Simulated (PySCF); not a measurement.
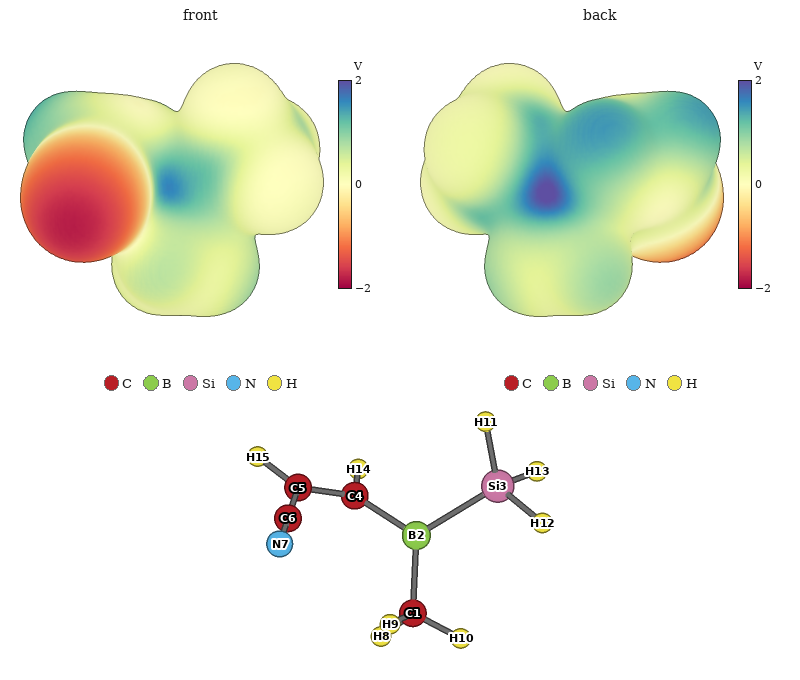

*C₄H₈BNSi. The electrostatic potential painted on the density surface at 0.002 e/bohr³, seen from the front and from behind; red is negative and blue positive. The bare structure is drawn below in the same view.*

Geometry: GFN2-xTB.

The calculation used PySCF 2.14.0, PBE0/pcSseg-1, SCF density, gas phase, non-relativistic.

Input file:

```
{"job": {"kind": "nmr", "xc": "PBE0", "basis": "pcSseg-1"}, "charge": 0, "multiplicity": 1}
C     -0.137982     1.726941     0.321658
B     -0.424771     0.269110    -0.186347
Si    -2.037906    -0.724837     0.373571
C      0.582128    -0.430320    -1.123025
C      1.811394    -0.864169    -0.797446
C      2.349416    -0.663779     0.484882
N      2.789826    -0.490716     1.531500
H      0.387244     2.358952    -0.392801
H      0.539370     1.614699     1.173080
H     -1.009272     2.267386     0.684553
H     -1.830300    -2.168924     0.546656
H     -2.626410    -0.236919     1.626858
H     -3.094184    -0.594769    -0.645454
H      0.246504    -0.652422    -2.132986
H      2.450529    -1.402244    -1.486609
```

Run with:

```sh
OMP_NUM_THREADS=1 python probes_run.py task.json out
```

> Which sites attract a positive test charge, and which a negative one?

A positive charge is drawn to the negative regions and a negative charge to the positive ones. The most negative region (about −1.8 V, or −42 kcal/mol for a unit charge) lies over N7, the most positive (about +1.9 V, or +44 kcal/mol for a unit charge) over B2. N7 is a likely acceptor of a hydrogen bond.

> How polar is the molecule by this calculation?

Its dipole moment is 3.67 D.

Time and hardware: the PBE0/pcSseg-1 NMR shielding run behind this (15 atoms in its input) needed 23 s of wall time on one thread of Arm Neoverse V2, with a peak memory of 0.75 GiB. The host was shared with other jobs.
